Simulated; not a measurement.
## GeH2BrF3: molecular dynamics (part 1 of 3)

System: GeH2BrF3.
Method: RKS PBE0/def2-SVP.

It belongs to a series of runs on one base structure; here: dynamics from the highest image of the converged band. Figures and captions count atoms from 1; the log counts them from 0 in places.

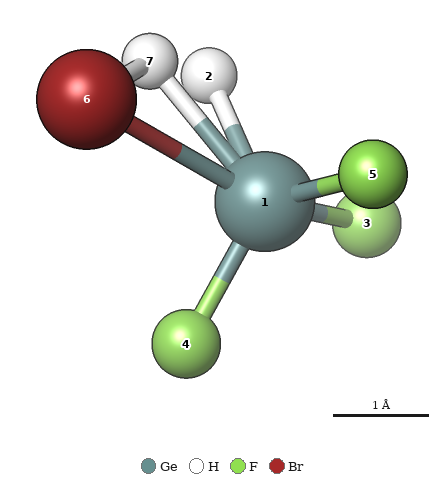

Fig. 1: The input geometry (ball-and-stick view, seen at a tilt; atoms are numbered from 1 in the order of the input). Sticks mark near contacts. Bond lengths as drawn: Br–Ge 2.57 Å, Br–H 1.77 Å, F–Ge 1.71 to 1.73 Å and Ge–H 1.74 to 1.92 Å.

The input:
```yaml
crystal:
  periodic: [false, false, false]
  atoms:
    - { symbol: Ge, position_ang: [-0.276618, -1.3e-05, 0.016686] }
    - { symbol: H, position_ang: [0.064368, 2.9e-05, 1.718333] }
    - { symbol: F, position_ang: [1.445872, -6.0e-06, -0.127234] }
    - { symbol: F, position_ang: [-0.636279, 1.472585, -0.776224] }
    - { symbol: F, position_ang: [-0.636253, -1.472597, -0.776263] }
    - { symbol: Br, position_ang: [-2.566035, 1.8e-05, 1.182806] }
    - { symbol: H, position_ang: [-0.916454, -1.6e-05, 1.827298] }
basis:
  gaussian: { orbitals: def2-SVP }
hamiltonian:
  xc: pbe0
md:
  timestep: 0.5
  n_steps: 200
  ensemble: nve
  temperature: 100.0
  initial_velocities: maxwell_boltzmann
  seed: 2781
```

Command:
```bash
dft run input.yaml --threads 4 --pin off --max-ram 5120MiB --backend cpu --events-out ev --progress --plain --runs-dir out
```

The program's output:
```
Engine: dft, aarch64-unknown-linux-gnu
Functional definition: PBE0
  parameter a = 0.25
  parameter kappa = 0.804
  parameter beta = 0.06672455060314922
  exchange = (1 - a)*pbe_x(kappa = kappa, mu = beta*pi^2/3) + a*exact_x
  correlation = pbe_c(beta = beta)
1191 factors; integrals over basis functions are off by at most 4.5e-4 eV
mean field evaluation 1: about -134699.4055 eV, gradient 5.3e1 eV
mean field evaluation 2: about -134691.5597 eV, gradient 9.0e1 eV
mean field evaluation 4: about -134703.7376 eV, gradient 1.7e0 eV
mean field evaluation 8: about -134703.7618 eV, gradient 7.9e-2 eV
mean field evaluation 16: about -134703.7618 eV, gradient 6.4e-6 eV
mean field -134703.76184278 eV, -4950.2719422331 hartree, gradient 6.8e-6 eV, S^2 0.000000; 0 other end points of the search recorded, 0 dependent functions left out
the calculation of the forces begins
reference -134703.76186483 eV, -4950.2719430433 hartree; 48, 48 occupied and 68, 68 virtual orbitals, 1191 factors
md step     0: t =     0.00 fs  T =   100.0 K  F+E_penalty+E_count = -134703.76184278 eV  E_kin = 0.064630 eV  conserved = -134703.69721278 eV  (28 SCF iters)
these checks for a lower state are left out or cut short: starts, cluster_reference, orbital_swaps, neighbouring_geometries, increment
1191 factors; integrals over basis functions are off by at most 4.4e-4 eV
mean field -134703.76180627 eV, -4950.2719408913 hartree, gradient 1.5e-5 eV, S^2 0.000000; 0 other end points of the search recorded, 0 dependent functions left out
the calculation of the forces begins
reference -134703.76182832 eV, -4950.2719417015 hartree; 48, 48 occupied and 68, 68 virtual orbitals, 1191 factors
md step     1: t =     0.50 fs  T =    99.9 K  F+E_penalty+E_count = -134703.76180627 eV  E_kin = 0.064592 eV  conserved = -134703.69721451 eV  (30 SCF iters)
[... from here on the SCF iterations and repeated set-up lines of each step are left out, up to the last step ...]
md step     2: t =     1.00 fs  T =    99.6 K  F+E_penalty+E_count = -134703.76160299 eV  E_kin = 0.064390 eV  conserved = -134703.69721250 eV  (30 SCF iters)
md step     3: t =     1.50 fs  T =    99.1 K  F+E_penalty+E_count = -134703.76128497 eV  E_kin = 0.064078 eV  conserved = -134703.69720683 eV  (30 SCF iters)
md step     4: t =     2.00 fs  T =    98.7 K  F+E_penalty+E_count = -134703.76096488 eV  E_kin = 0.063768 eV  conserved = -134703.69719703 eV  (30 SCF iters)
md step     5: t =     2.50 fs  T =    98.5 K  F+E_penalty+E_count = -134703.76081746 eV  E_kin = 0.063633 eV  conserved = -134703.69718432 eV  (30 SCF iters)
md step     6: t =     3.00 fs  T =    98.9 K  F+E_penalty+E_count = -134703.76107258 eV  E_kin = 0.063904 eV  conserved = -134703.69716846 eV  (30 SCF iters)
md step     7: t =     3.50 fs  T =   100.4 K  F+E_penalty+E_count = -134703.76200929 eV  E_kin = 0.064859 eV  conserved = -134703.69715039 eV  (30 SCF iters)
md step     8: t =     4.00 fs  T =   103.4 K  F+E_penalty+E_count = -134703.76393993 eV  E_kin = 0.066808 eV  conserved = -134703.69713155 eV  (31 SCF iters)
md step     9: t =     4.50 fs  T =   108.4 K  F+E_penalty+E_count = -134703.76718775 eV  E_kin = 0.070074 eV  conserved = -134703.69711343 eV  (31 SCF iters)
md step    10: t =     5.00 fs  T =   116.0 K  F+E_penalty+E_count = -134703.77206023 eV  E_kin = 0.074962 eV  conserved = -134703.69709810 eV  (31 SCF iters)
md step    11: t =     5.50 fs  T =   126.5 K  F+E_penalty+E_count = -134703.77881967 eV  E_kin = 0.081733 eV  conserved = -134703.69708638 eV  (31 SCF iters)
md step    12: t =     6.00 fs  T =   140.2 K  F+E_penalty+E_count = -134703.78766320 eV  E_kin = 0.090584 eV  conserved = -134703.69707968 eV  (31 SCF iters)
md step    13: t =     6.50 fs  T =   157.3 K  F+E_penalty+E_count = -134703.79871139 eV  E_kin = 0.101634 eV  conserved = -134703.69707732 eV  (31 SCF iters)
md step    14: t =     7.00 fs  T =   177.8 K  F+E_penalty+E_count = -134703.81201784 eV  E_kin = 0.114940 eV  conserved = -134703.69707765 eV  (31 SCF iters)
md step    15: t =     7.50 fs  T =   201.9 K  F+E_penalty+E_count = -134703.82759386 eV  E_kin = 0.130515 eV  conserved = -134703.69707865 eV  (31 SCF iters)
md step    16: t =     8.00 fs  T =   229.6 K  F+E_penalty+E_count = -134703.84544145 eV  E_kin = 0.148363 eV  conserved = -134703.69707834 eV  (31 SCF iters)
md step    17: t =     8.50 fs  T =   260.7 K  F+E_penalty+E_count = -134703.86558333 eV  E_kin = 0.168507 eV  conserved = -134703.69707633 eV  (31 SCF iters)
md step    18: t =     9.00 fs  T =   295.5 K  F+E_penalty+E_count = -134703.88807434 eV  E_kin = 0.191001 eV  conserved = -134703.69707361 eV  (28 SCF iters)
md step    19: t =     9.50 fs  T =   334.1 K  F+E_penalty+E_count = -134703.91298745 eV  E_kin = 0.215914 eV  conserved = -134703.69707303 eV  (31 SCF iters)
md step    20: t =    10.00 fs  T =   376.4 K  F+E_penalty+E_count = -134703.94037130 eV  E_kin = 0.243292 eV  conserved = -134703.69707890 eV  (31 SCF iters)
md step    21: t =    10.50 fs  T =   422.5 K  F+E_penalty+E_count = -134703.97018823 eV  E_kin = 0.273093 eV  conserved = -134703.69709517 eV  (30 SCF iters)
md step    22: t =    11.00 fs  T =   472.1 K  F+E_penalty+E_count = -134704.00225508 eV  E_kin = 0.305131 eV  conserved = -134703.69712415 eV  (30 SCF iters)
md step    23: t =    11.50 fs  T =   524.6 K  F+E_penalty+E_count = -134704.03621414 eV  E_kin = 0.339050 eV  conserved = -134703.69716382 eV  (30 SCF iters)
md step    24: t =    12.00 fs  T =   579.2 K  F+E_penalty+E_count = -134704.07156527 eV  E_kin = 0.374358 eV  conserved = -134703.69720736 eV  (30 SCF iters)
md step    25: t =    12.50 fs  T =   635.2 K  F+E_penalty+E_count = -134704.10776806 eV  E_kin = 0.410523 eV  conserved = -134703.69724472 eV  (30 SCF iters)
md step    26: t =    13.00 fs  T =   691.8 K  F+E_penalty+E_count = -134704.14438610 eV  E_kin = 0.447119 eV  conserved = -134703.69726737 eV  (30 SCF iters)
md step    27: t =    13.50 fs  T =   748.8 K  F+E_penalty+E_count = -134704.18119866 eV  E_kin = 0.483924 eV  conserved = -134703.69727456 eV  (31 SCF iters)
md step    28: t =    14.00 fs  T =   806.0 K  F+E_penalty+E_count = -134704.21819058 eV  E_kin = 0.520914 eV  conserved = -134703.69727687 eV  (30 SCF iters)
md step    29: t =    14.50 fs  T =   863.5 K  F+E_penalty+E_count = -134704.25538347 eV  E_kin = 0.558093 eV  conserved = -134703.69729022 eV  (31 SCF iters)
md step    30: t =    15.00 fs  T =   921.0 K  F+E_penalty+E_count = -134704.29259386 eV  E_kin = 0.595270 eV  conserved = -134703.69732380 eV  (31 SCF iters)
md step    31: t =    15.50 fs  T =   977.8 K  F+E_penalty+E_count = -134704.32929326 eV  E_kin = 0.631920 eV  conserved = -134703.69737326 eV  (31 SCF iters)
md step    32: t =    16.00 fs  T =  1032.5 K  F+E_penalty+E_count = -134704.36469433 eV  E_kin = 0.667275 eV  conserved = -134703.69741975 eV  (31 SCF iters)
md step    33: t =    16.50 fs  T =  1084.0 K  F+E_penalty+E_count = -134704.39804065 eV  E_kin = 0.700597 eV  conserved = -134703.69744395 eV  (31 SCF iters)
md step    34: t =    17.00 fs  T =  1131.8 K  F+E_penalty+E_count = -134704.42890966 eV  E_kin = 0.731472 eV  conserved = -134703.69743735 eV  (31 SCF iters)
md step    35: t =    17.50 fs  T =  1175.8 K  F+E_penalty+E_count = -134704.45734493 eV  E_kin = 0.759938 eV  conserved = -134703.69740732 eV  (31 SCF iters)
md step    36: t =    18.00 fs  T =  1216.7 K  F+E_penalty+E_count = -134704.48374958 eV  E_kin = 0.786378 eV  conserved = -134703.69737140 eV  (31 SCF iters)
md step    37: t =    18.50 fs  T =  1255.3 K  F+E_penalty+E_count = -134704.50861989 eV  E_kin = 0.811272 eV  conserved = -134703.69734761 eV  (28 SCF iters)
md step    38: t =    19.00 fs  T =  1291.8 K  F+E_penalty+E_count = -134704.53226803 eV  E_kin = 0.834923 eV  conserved = -134703.69734541 eV  (31 SCF iters)
md step    39: t =    19.50 fs  T =  1326.5 K  F+E_penalty+E_count = -134704.55467252 eV  E_kin = 0.857311 eV  conserved = -134703.69736181 eV  (31 SCF iters)
md step    40: t =    20.00 fs  T =  1358.7 K  F+E_penalty+E_count = -134704.57552707 eV  E_kin = 0.878145 eV  conserved = -134703.69738176 eV  (31 SCF iters)
md step    41: t =    20.50 fs  T =  1388.0 K  F+E_penalty+E_count = -134704.59447327 eV  E_kin = 0.897087 eV  conserved = -134703.69738607 eV  (31 SCF iters)
md step    42: t =    21.00 fs  T =  1414.3 K  F+E_penalty+E_count = -134704.61139943 eV  E_kin = 0.914038 eV  conserved = -134703.69736148 eV  (31 SCF iters)
md step    43: t =    21.50 fs  T =  1437.9 K  F+E_penalty+E_count = -134704.62663228 eV  E_kin = 0.929320 eV  conserved = -134703.69731277 eV  (31 SCF iters)
md step    44: t =    22.00 fs  T =  1460.0 K  F+E_penalty+E_count = -134704.64086232 eV  E_kin = 0.943600 eV  conserved = -134703.69726219 eV  (31 SCF iters)
md step    45: t =    22.50 fs  T =  1481.6 K  F+E_penalty+E_count = -134704.65480671 eV  E_kin = 0.957572 eV  conserved = -134703.69723482 eV  (31 SCF iters)
md step    46: t =    23.00 fs  T =  1503.3 K  F+E_penalty+E_count = -134704.66882352 eV  E_kin = 0.971580 eV  conserved = -134703.69724323 eV  (31 SCF iters)
md step    47: t =    23.50 fs  T =  1524.8 K  F+E_penalty+E_count = -134704.68274982 eV  E_kin = 0.985478 eV  conserved = -134703.69727211 eV  (31 SCF iters)
md step    48: t =    24.00 fs  T =  1545.4 K  F+E_penalty+E_count = -134704.69611435 eV  E_kin = 0.998819 eV  conserved = -134703.69729491 eV  (31 SCF iters)
md step    49: t =    24.50 fs  T =  1564.7 K  F+E_penalty+E_count = -134704.70854527 eV  E_kin = 1.011255 eV  conserved = -134703.69729073 eV  (31 SCF iters)
md step    50: t =    25.00 fs  T =  1582.6 K  F+E_penalty+E_count = -134704.72008730 eV  E_kin = 1.022829 eV  conserved = -134703.69725828 eV  (31 SCF iters)
md step    51: t =    25.50 fs  T =  1599.9 K  F+E_penalty+E_count = -134704.73122489 eV  E_kin = 1.034011 eV  conserved = -134703.69721357 eV  (31 SCF iters)
md step    52: t =    26.00 fs  T =  1617.6 K  F+E_penalty+E_count = -134704.74263512 eV  E_kin = 1.045456 eV  conserved = -134703.69717913 eV  (31 SCF iters)
md step    53: t =    26.50 fs  T =  1636.5 K  F+E_penalty+E_count = -134704.75484006 eV  E_kin = 1.057669 eV  conserved = -134703.69717079 eV  (31 SCF iters)
md step    54: t =    27.00 fs  T =  1656.8 K  F+E_penalty+E_count = -134704.76795580 eV  E_kin = 1.070766 eV  conserved = -134703.69719029 eV  (31 SCF iters)
md step    55: t =    27.50 fs  T =  1677.9 K  F+E_penalty+E_count = -134704.78166187 eV  E_kin = 1.084437 eV  conserved = -134703.69722446 eV  (31 SCF iters)
md step    56: t =    28.00 fs  T =  1699.1 K  F+E_penalty+E_count = -134704.79540789 eV  E_kin = 1.098157 eV  conserved = -134703.69725103 eV  (28 SCF iters)
md step    57: t =    28.50 fs  T =  1719.8 K  F+E_penalty+E_count = -134704.80876248 eV  E_kin = 1.111508 eV  conserved = -134703.69725430 eV  (31 SCF iters)
md step    58: t =    29.00 fs  T =  1739.9 K  F+E_penalty+E_count = -134704.82169183 eV  E_kin = 1.124467 eV  conserved = -134703.69722470 eV  (31 SCF iters)
md step    59: t =    29.50 fs  T =  1759.9 K  F+E_penalty+E_count = -134704.83461972 eV  E_kin = 1.137437 eV  conserved = -134703.69718289 eV  (31 SCF iters)
md step    60: t =    30.00 fs  T =  1780.9 K  F+E_penalty+E_count = -134704.84814098 eV  E_kin = 1.150981 eV  conserved = -134703.69715996 eV  (31 SCF iters)
md step    61: t =    30.50 fs  T =  1803.2 K  F+E_penalty+E_count = -134704.86258676 eV  E_kin = 1.165414 eV  conserved = -134703.69717294 eV  (31 SCF iters)
md step    62: t =    31.00 fs  T =  1826.6 K  F+E_penalty+E_count = -134704.87776563 eV  E_kin = 1.180551 eV  conserved = -134703.69721450 eV  (31 SCF iters)
md step    63: t =    31.50 fs  T =  1850.3 K  F+E_penalty+E_count = -134704.89308196 eV  E_kin = 1.195827 eV  conserved = -134703.69725534 eV  (31 SCF iters)
md step    64: t =    32.00 fs  T =  1873.3 K  F+E_penalty+E_count = -134704.90795415 eV  E_kin = 1.210684 eV  conserved = -134703.69727006 eV  (31 SCF iters)
md step    65: t =    32.50 fs  T =  1895.3 K  F+E_penalty+E_count = -134704.92220060 eV  E_kin = 1.224948 eV  conserved = -134703.69725210 eV  (31 SCF iters)
md step    66: t =    33.00 fs  T =  1916.9 K  F+E_penalty+E_count = -134704.93614014 eV  E_kin = 1.238925 eV  conserved = -134703.69721544 eV  (31 SCF iters)
md step    67: t =    33.50 fs  T =  1939.0 K  F+E_penalty+E_count = -134704.95037547 eV  E_kin = 1.253192 eV  conserved = -134703.69718369 eV  (31 SCF iters)
md step    68: t =    34.00 fs  T =  1962.3 K  F+E_penalty+E_count = -134704.96542586 eV  E_kin = 1.268250 eV  conserved = -134703.69717566 eV  (31 SCF iters)
md step    69: t =    34.50 fs  T =  1987.1 K  F+E_penalty+E_count = -134704.98142735 eV  E_kin = 1.284231 eV  conserved = -134703.69719630 eV  (31 SCF iters)
md step    70: t =    35.00 fs  T =  2012.7 K  F+E_penalty+E_count = -134704.99805022 eV  E_kin = 1.300816 eV  conserved = -134703.69723462 eV  (27 SCF iters)
md step    71: t =    35.50 fs  T =  2038.4 K  F+E_penalty+E_count = -134705.01467111 eV  E_kin = 1.317402 eV  conserved = -134703.69726907 eV  (27 SCF iters)
md step    72: t =    36.00 fs  T =  2063.2 K  F+E_penalty+E_count = -134705.03071362 eV  E_kin = 1.333436 eV  conserved = -134703.69727732 eV  (26 SCF iters)
md step    73: t =    36.50 fs  T =  2086.8 K  F+E_penalty+E_count = -134705.04598274 eV  E_kin = 1.348728 eV  conserved = -134703.69725463 eV  (27 SCF iters)
md step    74: t =    37.00 fs  T =  2109.8 K  F+E_penalty+E_count = -134705.06076319 eV  E_kin = 1.363548 eV  conserved = -134703.69721494 eV  (26 SCF iters)
md step    75: t =    37.50 fs  T =  2132.8 K  F+E_penalty+E_count = -134705.07560097 eV  E_kin = 1.378413 eV  conserved = -134703.69718842 eV  (29 SCF iters)
md step    76: t =    38.00 fs  T =  2156.4 K  F+E_penalty+E_count = -134705.09087343 eV  E_kin = 1.393678 eV  conserved = -134703.69719570 eV  (26 SCF iters)
md step    77: t =    38.50 fs  T =  2180.5 K  F+E_penalty+E_count = -134705.10647830 eV  E_kin = 1.409245 eV  conserved = -134703.69723338 eV  (26 SCF iters)
md step    78: t =    39.00 fs  T =  2204.2 K  F+E_penalty+E_count = -134705.12188081 eV  E_kin = 1.424604 eV  conserved = -134703.69727677 eV  (27 SCF iters)
md step    79: t =    39.50 fs  T =  2226.8 K  F+E_penalty+E_count = -134705.13648257 eV  E_kin = 1.439184 eV  conserved = -134703.69729831 eV  (26 SCF iters)
md step    80: t =    40.00 fs  T =  2247.8 K  F+E_penalty+E_count = -134705.15002849 eV  E_kin = 1.452741 eV  conserved = -134703.69728720 eV  (26 SCF iters)
md step    81: t =    40.50 fs  T =  2267.5 K  F+E_penalty+E_count = -134705.16276490 eV  E_kin = 1.465511 eV  conserved = -134703.69725366 eV  (27 SCF iters)
md step    82: t =    41.00 fs  T =  2286.9 K  F+E_penalty+E_count = -134705.17527470 eV  E_kin = 1.478055 eV  conserved = -134703.69721984 eV  (26 SCF iters)
md step    83: t =    41.50 fs  T =  2306.9 K  F+E_penalty+E_count = -134705.18812551 eV  E_kin = 1.490919 eV  conserved = -134703.69720665 eV  (27 SCF iters)
md step    84: t =    42.00 fs  T =  2327.6 K  F+E_penalty+E_count = -134705.20154247 eV  E_kin = 1.504320 eV  conserved = -134703.69722213 eV  (27 SCF iters)
md step    85: t =    42.50 fs  T =  2348.8 K  F+E_penalty+E_count = -134705.21527691 eV  E_kin = 1.518018 eV  conserved = -134703.69725856 eV  (27 SCF iters)
md step    86: t =    43.00 fs  T =  2369.5 K  F+E_penalty+E_count = -134705.22872970 eV  E_kin = 1.531434 eV  conserved = -134703.69729563 eV  (26 SCF iters)
md step    87: t =    43.50 fs  T =  2388.9 K  F+E_penalty+E_count = -134705.24127261 eV  E_kin = 1.543962 eV  conserved = -134703.69731080 eV  (26 SCF iters)
md step    88: t =    44.00 fs  T =  2406.5 K  F+E_penalty+E_count = -134705.25260128 eV  E_kin = 1.555308 eV  conserved = -134703.69729358 eV  (26 SCF iters)
md step    89: t =    44.50 fs  T =  2422.5 K  F+E_penalty+E_count = -134705.26290285 eV  E_kin = 1.565648 eV  conserved = -134703.69725491 eV  (26 SCF iters)
md step    90: t =    45.00 fs  T =  2437.7 K  F+E_penalty+E_count = -134705.27269935 eV  E_kin = 1.575477 eV  conserved = -134703.69722190 eV  (26 SCF iters)
md step    91: t =    45.50 fs  T =  2452.8 K  F+E_penalty+E_count = -134705.28244635 eV  E_kin = 1.585226 eV  conserved = -134703.69722045 eV  (26 SCF iters)
md step    92: t =    46.00 fs  T =  2467.8 K  F+E_penalty+E_count = -134705.29216865 eV  E_kin = 1.594916 eV  conserved = -134703.69725280 eV  (26 SCF iters)
md step    93: t =    46.50 fs  T =  2482.0 K  F+E_penalty+E_count = -134705.30142805 eV  E_kin = 1.604132 eV  conserved = -134703.69729585 eV  (31 SCF iters)
md step    94: t =    47.00 fs  T =  2494.7 K  F+E_penalty+E_count = -134705.30965028 eV  E_kin = 1.612329 eV  conserved = -134703.69732121 eV  (31 SCF iters)
md step    95: t =    47.50 fs  T =  2505.4 K  F+E_penalty+E_count = -134705.31654616 eV  E_kin = 1.619232 eV  conserved = -134703.69731368 eV  (31 SCF iters)
md step    96: t =    48.00 fs  T =  2514.4 K  F+E_penalty+E_count = -134705.32232742 eV  E_kin = 1.625047 eV  conserved = -134703.69728046 eV  (31 SCF iters)
md step    97: t =    48.50 fs  T =  2522.6 K  F+E_penalty+E_count = -134705.32759065 eV  E_kin = 1.630348 eV  conserved = -134703.69724274 eV  (29 SCF iters)
md step    98: t =    49.00 fs  T =  2531.0 K  F+E_penalty+E_count = -134705.33298079 eV  E_kin = 1.635758 eV  conserved = -134703.69722247 eV  (26 SCF iters)
md step    99: t =    49.50 fs  T =  2540.0 K  F+E_penalty+E_count = -134705.33884397 eV  E_kin = 1.641614 eV  conserved = -134703.69723044 eV  (26 SCF iters)
md step   100: t =    50.00 fs  T =  2549.6 K  F+E_penalty+E_count = -134705.34505352 eV  E_kin = 1.647792 eV  conserved = -134703.69726165 eV  (26 SCF iters)
md step   101: t =    50.50 fs  T =  2558.9 K  F+E_penalty+E_count = -134705.35108970 eV  E_kin = 1.653792 eV  conserved = -134703.69729746 eV  (26 SCF iters)
md step   102: t =    51.00 fs  T =  2567.0 K  F+E_penalty+E_count = -134705.35633534 eV  E_kin = 1.659021 eV  conserved = -134703.69731478 eV  (26 SCF iters)
md step   103: t =    51.50 fs  T =  2573.3 K  F+E_penalty+E_count = -134705.36043867 eV  E_kin = 1.663139 eV  conserved = -134703.69729943 eV  (26 SCF iters)
md step   104: t =    52.00 fs  T =  2578.2 K  F+E_penalty+E_count = -134705.36353254 eV  E_kin = 1.666274 eV  conserved = -134703.69725824 eV  (26 SCF iters)
md step   105: t =    52.50 fs  T =  2582.3 K  F+E_penalty+E_count = -134705.36614441 eV  E_kin = 1.668926 eV  conserved = -134703.69721816 eV  (26 SCF iters)
md step   106: t =    53.00 fs  T =  2586.4 K  F+E_penalty+E_count = -134705.36882269 eV  E_kin = 1.671617 eV  conserved = -134703.69720594 eV  (25 SCF iters)
md step   107: t =    53.50 fs  T =  2590.9 K  F+E_penalty+E_count = -134705.37174511 eV  E_kin = 1.674516 eV  conserved = -134703.69722907 eV  (25 SCF iters)
```

The PBE0/def2-SVP dynamics run behind this (7 atoms in its input) took 6.8 min (wall time) on 4 threads of Arm Neoverse V1, with a peak memory of 0.32 GiB. The host was shared, and the program was a development build.
